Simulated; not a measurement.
# What NaGeCl3 (built on the sites of a database entry of CsGeBr3) distorts into, part 2 of 2

Aim: this structure of NaGeCl3 (built on the sites of a database entry of CsGeBr3) is to be tested for unstable modes, and one is followed downhill.

DFT PBEsol, scalar-relativistic, plane waves, PAW.

So far, highest frequency on the path or at a solved wavevector (cm⁻¹): step 2 (the dispersion) 270. Also lowest frequency on the path (cm⁻¹): step 2 -90.6.

The structure was built from a prototype and need not be the compound's stable phase.

## (6) Relaxing from the distorted cell

Starting from the lowest point found, all atoms and the cell are let go, so that strain and other modes of the same symmetry can join in.

The input, input.yaml:

```yaml
crystal:
  lattice:
    - [5.1317724219, 5.1317724219, 0.0]
    - [5.1317724219, 0.0, 5.1317724219]
    - [5.1317724219, 0.0, -5.1317724219]
  atoms:
    - { symbol: Na, position: [0.0675030249, -0.0337515124, -0.1012545373] }
    - { symbol: Na, position: [-0.0675030249, 0.5337515124, 0.6012545373] }
    - { symbol: Ge, position: [0.5, 0.25, 0.75] }
    - { symbol: Ge, position: [0.5, 0.75, 0.25] }
    - { symbol: Cl, position: [0.5130864082, -0.0130864082, -0.0130864082] }
    - { symbol: Cl, position: [0.4869135918, 0.5130864082, 0.5130864082] }
    - { symbol: Cl, position: [0.0, 0.5, -0.0130864082] }
    - { symbol: Cl, position: [0.0, 0.0, 0.5130864082] }
    - { symbol: Cl, position: [0.4869135918, 0.0, 0.5130864082] }
    - { symbol: Cl, position: [0.5130864082, 0.5, -0.0130864082] }
kpoints:
  mp_grid: { grid: [6, 6, 6] }
hamiltonian:
  xc: pbesol
scf:
  occupations: { method: fixed }
output:
  forces: true
  stress: true
  eigenvalues: true
  write_density: true
  write_potential: true
  elf: true
  volumetric_format: npy
relax:
  adjacent_minimum: "off"
  f_tol: 0.002
  max_steps: 120
  cell: { stress_tol: 0.03 }
```

Command:

```
$ dft run input.yaml --threads 8 --pin off --max-ram 14336MiB --backend cpu --events-out ev --progress --plain --runs-dir out
```

Numbers of over 12 decimals in the logs are rounded to 6 here.

Output:

```text
[...]
Crystal: 10 atoms, lattice volume = 270.291 Å³
Basis set: ecut = 420 eV, 5209 PW (Γ), exchange–correlation on 100×100×100 points (8 copies of the dense FFT grid, shifted against one another)
Bands: 54, of which v1, the nominal top of the filled ones, is band 44 counted from 1 (43 counted from 0)
Symmetry: 12 space group operations
[...]
k-points: 32 of 216
[...]
SCF iter   1: F=—  HF=-17834.504266 eV  |F-HF|=—  |Δ(HF+E_count)|=         —  Δρ=2.82e-3  dr2=3.24e-2  ethr=1.77e-3  ⟨swp⟩=4.9  Hψ=5660  notcnv=0  defer=234
[...]
SCF iter   8: F=-17834.487766 eV  HF=-17834.487766 eV  |F-HF|=2.69e-8  |Δ(HF+E_count)|=   4.53e-7  Δρ=3.67e-6  dr2=2.80e-8  ethr=1.14e-10  ⟨swp⟩=17.9  Hψ=14289  notcnv=0
SCF 1 converged in 8 iterations: F = -17834.487766 eV  dr2 = 2.80e-8
[...]
relax step   1: F+E_penalty+E_count = -17834.48776625 eV  Δ(F+E_penalty+E_count) = +0.000e0 eV  max|allowed force component| = 1.211e-1 eV/Å  Δτ_max = 0.0000 Å  P = +0.327 GPa  Ω = 270.291 Å³  (8 SCF iters, dr2 threshold 1.00e-7 eV, accepted)
Crystal: 10 atoms, lattice volume = 274.678 Å³
Basis set: ecut = 420 eV, 5343 PW (Γ), exchange–correlation on 100×100×100 points (8 copies of the dense FFT grid, shifted against one another)
[...]
iter 1 solved again at ethr=1.65e-4 eV; its pass at ethr=3.10e-3 eV (dr2=1.45e-1 eV) is discarded
[...]
SCF iter   7: F=-17834.534066 eV  HF=-17834.534065 eV  |F-HF|=8.07e-7  |Δ(HF+E_count)|=   4.02e-6  Δρ=7.72e-6  dr2=2.01e-7  ethr=1.04e-9  ⟨swp⟩=16.7  Hψ=15050  notcnv=0
SCF 2 converged in 7 iterations: F = -17834.534066 eV  dr2 = 2.01e-7
  Residual-converged pass: ⟨swp⟩=1.0  Hψ=1856  notcnv=0  max |occ|·‖R‖ = 6.9e-9 eV (tolerance 1.0e-8 eV)  dr2=2.01e-7  dr2_onsite=4.37e-8  max |Δocc| = 0.0e0
relax step   2: F+E_penalty+E_count = -17834.53406608 eV  Δ(F+E_penalty+E_count) = -4.630e-2 eV  max|allowed force component| = 1.088e-1 eV/Å  Δτ_max = 0.1266 Å  P = -0.093 GPa  Ω = 274.678 Å³  energy of the carried Pulay correction = -1.614e-4 eV  (7 SCF iters, dr2 threshold 9.17e-7 eV, accepted)
Crystal: 10 atoms, lattice volume = 277.170 Å³
Basis set: ecut = 420 eV, 5397 PW (Γ), exchange–correlation on 100×100×100 points (8 copies of the dense FFT grid, shifted against one another)
[...]
SCF iter   7: F=-17834.602719 eV  HF=-17834.602719 eV  |F-HF|=3.25e-7  |Δ(HF+E_count)|=   2.72e-6  Δρ=7.00e-6  dr2=2.30e-7  ethr=8.41e-10  ⟨swp⟩=16.7  Hψ=13936  notcnv=0
SCF 3 converged in 7 iterations: F = -17834.602719 eV  dr2 = 2.30e-7
relax step   3: F+E_penalty+E_count = -17834.60271894 eV  Δ(F+E_penalty+E_count) = -6.865e-2 eV  max|allowed force component| = 4.094e-2 eV/Å  Δτ_max = 0.1951 Å  P = +0.064 GPa  Ω = 277.170 Å³  energy of the carried Pulay correction = -2.519e-4 eV  (7 SCF iters, dr2 threshold 7.40e-7 eV, accepted)
[...]
relax step   4: F+E_penalty+E_count = -17834.60444666 eV  Δ(F+E_penalty+E_count) = -1.728e-3 eV  max|allowed force component| = 4.180e-2 eV/Å  Δτ_max = 0.1285 Å  P = +0.112 GPa  Ω = 279.967 Å³  energy of the carried Pulay correction = -3.526e-4 eV  (8 SCF iters, dr2 threshold 1.05e-7 eV, accepted)
[...]
relax step   5: F+E_penalty+E_count = -17834.60908368 eV  Δ(F+E_penalty+E_count) = -4.637e-3 eV  max|allowed force component| = 1.007e-2 eV/Å  Δτ_max = 0.0502 Å  P = +0.002 GPa  Ω = 279.509 Å³  energy of the carried Pulay correction = -3.361e-4 eV  (7 SCF iters, dr2 threshold 1.09e-7 eV, accepted)
[...]
relax step   6: F+E_penalty+E_count = -17834.60914548 eV  Δ(F+E_penalty+E_count) = -6.181e-5 eV  max|allowed force component| = 2.404e-3 eV/Å  Δτ_max = 0.0042 Å  P = -0.000 GPa  Ω = 279.499 Å³  energy of the carried Pulay correction = -3.358e-4 eV  (6 SCF iters, dr2 threshold 6.34e-9 eV, accepted)
[...]
relax step   7: F+E_penalty+E_count = -17834.60915743 eV  Δ(F+E_penalty+E_count) = -1.195e-5 eV  max|allowed force component| = 1.181e-4 eV/Å  Δτ_max = 0.0014 Å  P = +0.000 GPa  Ω = 279.499 Å³  energy of the carried Pulay correction = -3.358e-4 eV  (7 SCF iters, dr2 threshold 3.61e-10 eV, accepted)
[...]
SCF iter   8: F=-17834.609560 eV  HF=-17834.609560 eV  |F-HF|=1.31e-10  |Δ(HF+E_count)|=  6.95e-10  Δρ=1.12e-7  dr2=2.80e-11  ethr=1.00e-12  ⟨swp⟩=14.8  Hψ=12202  notcnv=0
SCF 8 converged in 8 iterations: F = -17834.609560 eV  dr2 = 2.80e-11
relax step   8: F+E_penalty+E_count = -17834.60955976 eV  Δ(F+E_penalty+E_count) = -4.023e-4 eV  max|allowed force component| = 1.146e-4 eV/Å  Δτ_max = 0.0000 Å  P = +0.002 GPa  Ω = 279.499 Å³  stress off target by 4.04e-3 GPa  SCF on the basis re-selected at this cell (its energy is not comparable with the rows above)  (8 SCF iters)
basis re-selected at this cell: Δ(F+E_penalty+E_count) = -4.023e-4 eV, ΔP = +0.002 GPa vs the last step (what re-selecting the basis moved, of the pressure what is left beyond the Pulay correction that the steps carried, after the strain that the cell walked since its last selection, with what the two solves' SCF thresholds leave and, on support functions, any second-order correction that the steps lacked; it is no m [...]
SCF converged after 8 iterations
Free energy (F): -17834.609560 eV
[...]
Internal energy: -17834.609560 eV  (E = F + TS)
E sigma→0 (E₀):  -17834.609560 eV
Fermi energy:    3.673250 eV
[...]
--- Forces (eV/Å), atoms counted from 1 ---
  atom   1  Na    -0.00011460     0.00011460     0.00011460
  atom   2  Na     0.00011460    -0.00011460    -0.00011460
  atom   3  Ge    -0.00000000     0.00000000     0.00000000
  atom   4  Ge     0.00000000     0.00000000    -0.00000000
  atom   5  Cl     0.00007438    -0.00007438     0.00003779
  atom   6  Cl    -0.00007438     0.00007438    -0.00003779
  atom   7  Cl     0.00007438     0.00003779    -0.00007438
  atom   8  Cl    -0.00007438    -0.00003779     0.00007438
  atom   9  Cl     0.00003779     0.00007438     0.00007438
  atom  10  Cl    -0.00003779    -0.00007438    -0.00007438
  max |Σ_I F_I| component: 2.32e-18 eV/Å
--- Stress (GPa, compression-positive) ---
        0.001744      -0.001148      -0.001148
       -0.001148       0.001744       0.001148
       -0.001148       0.001148       0.001744
  P = ⅓ Tr σ = 0.0017 GPa (0.017 kbar)
--- Band table (eV; the first three rows and the last of 32) ---
  k-point 0: bands = [... 40 lower, 0.8380, 0.8380, 0.9601, 3.6733, 4.3716, 4.3716, 4.4108, 5.5690, ... 6 higher]
  k-point 1: bands = [... 40 lower, 0.7717, 0.7717, 0.9246, 2.9091, 4.7243, 4.7243, 5.1609, 5.7548, ... 6 higher]
  k-point 2: bands = [... 40 lower, 0.6604, 0.6604, 0.8357, 1.9101, 5.5838, 5.5838, 6.1009, 6.2362, ... 6 higher]
  k-point 31: bands = [... 40 lower, 0.5762, 0.5868, 1.5185, 1.7144, 5.3364, 5.5677, 6.7325, 6.9843, ... 6 higher]
--- Relaxed structure (7 steps of the walk, 7 accepted, 1 SCFs on fresh bases) ---
  F+E_penalty+E_count = -17834.60955976 eV   max|allowed force component| = 1.146e-4 eV/Å   (the final SCF, on the basis selected at the relaxed cell)
  cell:  # Å, volume = 279.4992 Å³
    - [5.116050, 5.116050, 1.3877787807814457e-17]
    - [5.116050, 0.0, 5.116050]
    - [5.264856, -0.148807, -5.264856]
  atoms:
    - { symbol: Na, position: [0.112193, -0.056096, -0.168289] }
    - { symbol: Na, position: [-0.112193, 0.556096, 0.668289] }
    - { symbol: Ge, position: [0.5, 0.25, 0.750000] }
    - { symbol: Ge, position: [0.500000, 0.75, 0.250000] }
    - { symbol: Cl, position: [0.513928, -0.013699, -0.014157] }
    - { symbol: Cl, position: [0.486072, 0.513699, 0.514157] }
    - { symbol: Cl, position: [0.000457778, 0.499771, -0.014157] }
    - { symbol: Cl, position: [-0.000457778, 0.000228889, 0.514157] }
    - { symbol: Cl, position: [0.486072, 0.000228889, 0.514157] }
    - { symbol: Cl, position: [0.513928, 0.499771, -0.014157] }
```

Wall time 64 s (8 threads of Arm Neoverse N1, shared host); peak memory 1.2 GiB; 8.1 min of CPU time.

Step by step:

| step | energy less that of the first step (eV) | largest force component (eV/Å) | pressure (GPa) | volume (Å³) |
| --- | --- | --- | --- | --- |
| 1 | 0.0000 | 0.1211 | 0.33 | 270.29 |
| 2 | -0.0463 | 0.1088 | -0.09 | 274.68 |
| 3 | -0.1150 | 0.0409 | 0.06 | 277.17 |
| 4 | -0.1167 | 0.0418 | 0.11 | 279.97 |
| 5 | -0.1213 | 0.0101 | 0.00 | 279.51 |
| 6 | -0.1214 | 0.0024 | 0.00 | 279.50 |
| 7 | -0.1214 | 0.0001 | 0.00 | 279.50 |
| 8* | -0.1218 | 0.0001 | 0.00 | 279.50 |

Relaxation steps marked * repeat the geometry before them on a plane-wave basis chosen anew for their cell, so energy and pressure can jump there.

The run keeps the 12 symmetry operations that it works with, so distortions that break them were not tested.

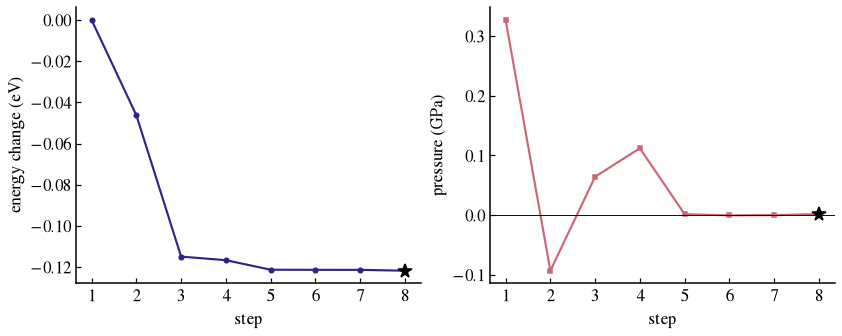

Energy and pressure along the relaxation. Stars mark steps on a basis chosen anew.

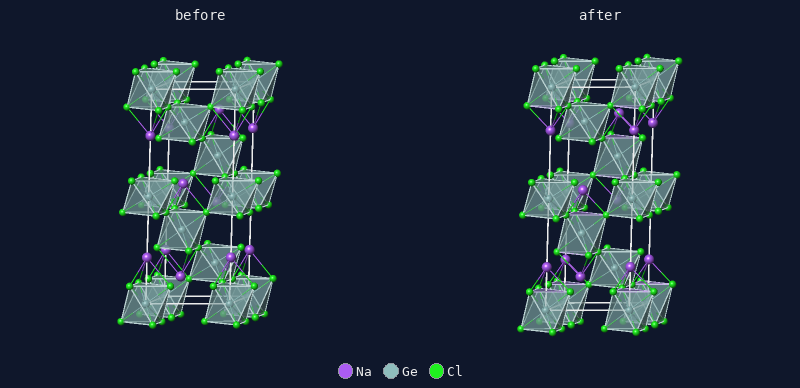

Before and after, at one scale.

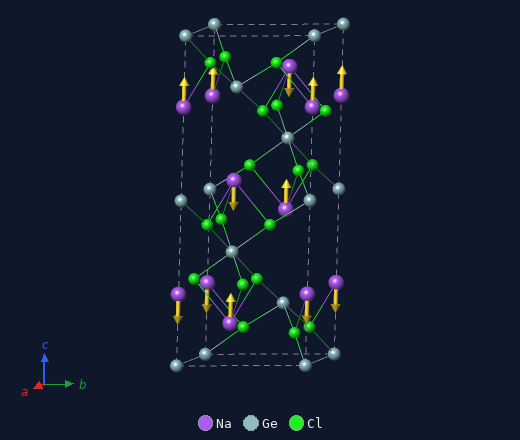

Displacements in the relaxation, exaggerated, measured against the changing cell; the longest in the cell stands for 0.41 Å. Bonds to atoms that aren't drawn are left out. Some periodic images of atoms are drawn too.

| conventional cell, symmetrised | before | after | change |
| --- | --- | --- | --- |
| a (Å) | 7.257 | 7.235 | -0.3 % |
| b (Å) | 7.257 | 7.235 | -0.3 % |
| c (Å) | 17.777 | 18.496 | +4.0 % |
| volume (Å³/atom) | 27.03 | 27.95 | +3.4 % |

The atoms that moved most (Å, as changes of fractional coordinates times the final cell):

| atom | dx | dy | dz | length |
| --- | --- | --- | --- | --- |
| Na1 | -0.239 | 0.239 | 0.239 | 0.413 |
| Na2 | 0.239 | -0.239 | -0.239 | 0.413 |
| Cl6 | 0.004 | -0.004 | -0.003 | 0.007 |
| Cl9 | 0.003 | -0.004 | -0.004 | 0.007 |
| Cl8 | 0.004 | -0.003 | -0.004 | 0.007 |
| Cl10 | -0.003 | 0.004 | 0.004 | 0.007 |
| Cl5 | -0.004 | 0.004 | 0.003 | 0.007 |
| Cl7 | -0.004 | 0.003 | 0.004 | 0.007 |

The relaxed structure:

```cif
data_structure
_symmetry_space_group_name_H-M 'P 1'
_symmetry_Int_Tables_number 1
_cell_length_a 7.2352
_cell_length_b 7.2352
_cell_length_c 7.4471
_cell_angle_alpha 90.000
_cell_angle_beta 60.937
_cell_angle_gamma 60.000
_cell_volume 279.50
loop_
_atom_site_label
_atom_site_type_symbol
_atom_site_fract_x
_atom_site_fract_y
_atom_site_fract_z
_atom_site_occupancy
Na1 Na 0.11219 0.94390 0.83171 1
Na2 Na 0.88781 0.55610 0.66829 1
Ge3 Ge 0.50000 0.25000 0.75000 1
Ge4 Ge 0.50000 0.75000 0.25000 1
Cl5 Cl 0.51393 0.98630 0.98584 1
Cl6 Cl 0.48607 0.51370 0.51416 1
Cl7 Cl 0.00046 0.49977 0.98584 1
Cl8 Cl 0.99954 0.00023 0.51416 1
Cl9 Cl 0.48607 0.00023 0.51416 1
Cl10 Cl 0.51393 0.49977 0.98584 1
```

This step gave:

```
pressure          : 0.001744 GPa
gap on the k-mesh : 0.6984 eV
volume per atom   : 27.95 Å³
```

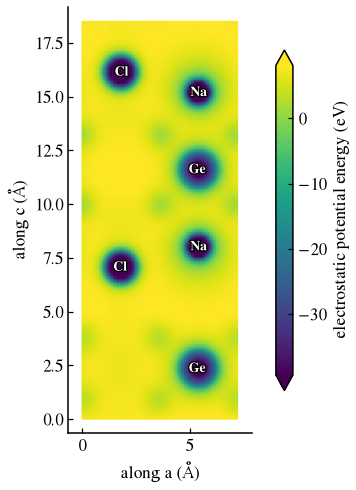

Electrostatic potential energy in the ac plane of the conventional cell at fractional y = 0.000, with atoms of Na and Ge and Cl within 0.2 Å of it. With pseudopotentials it is smooth inside the atoms' cores, unlike the true potential. The map starts off the cell's origin, so that atoms lie inside it.

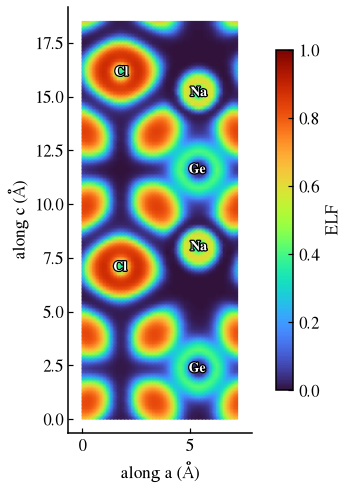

ELF in the ac plane of the conventional cell at fractional y = 0.000, with atoms of Na and Ge and Cl within 0.2 Å of it. It is the smooth field of the valence electrons, not physical close to the nuclei. The map starts off the cell's origin, so that atoms lie inside it.

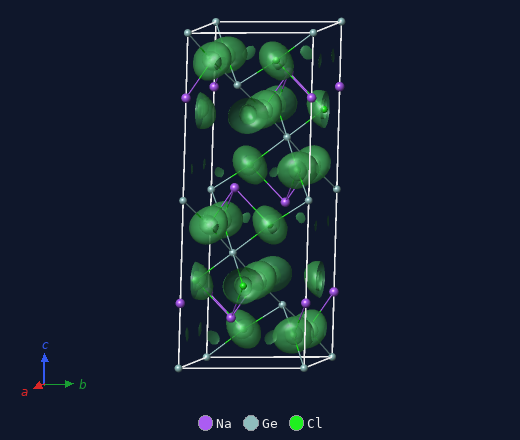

Surface of ELF = 0.81. Bonds to atoms that aren't drawn are left out.

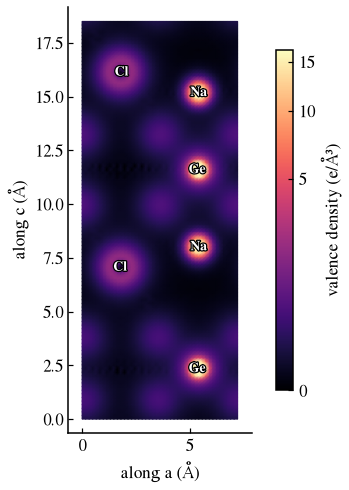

Valence density in the ac plane of the conventional cell at fractional y = 0.000, with atoms of Na and Ge and Cl within 0.2 Å of it. It is the smooth field of the valence electrons, not physical close to the nuclei. The map starts off the cell's origin, so that atoms lie inside it. The colour scale is stretched toward low values.

The distorted start has space group R-3m; the relaxation ends in R-3m.

## (7) Outcome

```json
{
  "unstable mode of the parent": "q = (-0.5, -0.5, -0.5), 84i cm⁻¹",
  "depth at the lowest point sampled": "18.7 meV/atom",
  "largest atomic shift at that point": "0.6 Å",
  "space group reached (within 0.01 Å)": "R-3m",
  "energy gained over the parent (first relaxation, on the mesh of the frozen mode)": "30.9 meV/atom",
  "volume per atom, phase reached": "27.9 Å³",
  "gap on the k-mesh, phase reached": "0.698 eV"
}
```

What this shows: Along this mode the structure falls into R-3m, 30.9 meV/atom below the parent. At the parent's cell the well is 18.72 meV/atom deep on the steps tried, with its lowest point at a shift of 0.6 Å. That is the last step tried, so the steps alone don't bracket the bottom of the well. Relaxing atoms and cell changes the gain by +12.18 meV/atom against the lowest step (energies at zero smearing). The modes of the phase reached were not computed on this path. Of the 6 patterns followed to their end from this parent, this one ends 57.4 meV/atom above the lowest, Imma. Each path keeps the symmetry of its pattern, so a lower phase may lie along a pattern not tried. The starting cell was built on a prototype and not taken from a measurement, so the phase need not exist.

[Logs are printed without paths, hosts, clocks, repeated set-up lines and the standing remarks that a program may print on its own settings, such as how far it seeks lower states.]

[Hosts, paths, dates, database ids (printed as entryN), source tags and the programs' standing remarks are cut or masked in the printed files.]
